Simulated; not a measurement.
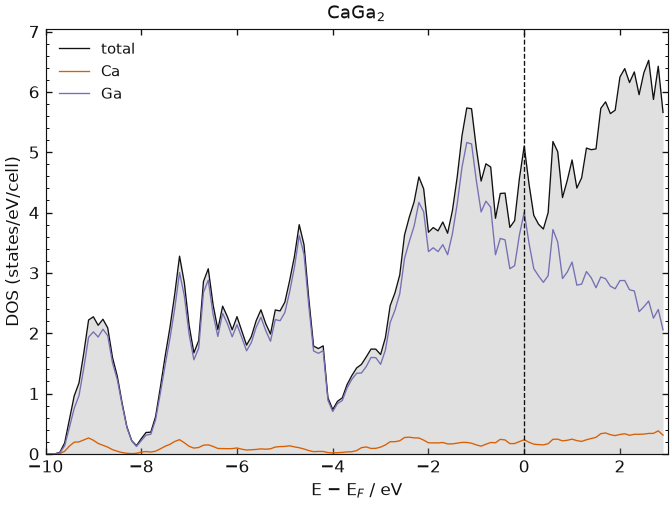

Density of states. Energies are counted from the Fermi level. The partial curves are projected on Löwdin-orthogonalised atomic shells; they sum to less than the total at higher energies, where shells without a projector contribute.

Calculation on CaGa2 (amorphous cell), 9 atoms in the cell.

DFT PBE, scalar-relativistic, plane waves, PAW, no spin polarisation, 6×6×6 k mesh, Gaussian smearing of 0.1 eV.

What is the density of states at the Fermi level?

It is a metal. The density of states at the Fermi level is about 4.4 per eV and cell (mean within 0.25 eV), or 0.49 per atom.

Which states dominate at the Fermi level?

By projected weight, the states within 0.3 eV of the Fermi level are Ga almost alone; the projections cover about 85 % of the total there.

The atoms aren't at rest in this cell (largest force 0.4 eV/Å), so the relaxed material can differ.

The PBE single point behind this (9 atoms in its input) took 1.9 min on 2 threads of Arm Neoverse V1, with a peak memory of 1.1 GiB. The host was shared, and the program was a development build.
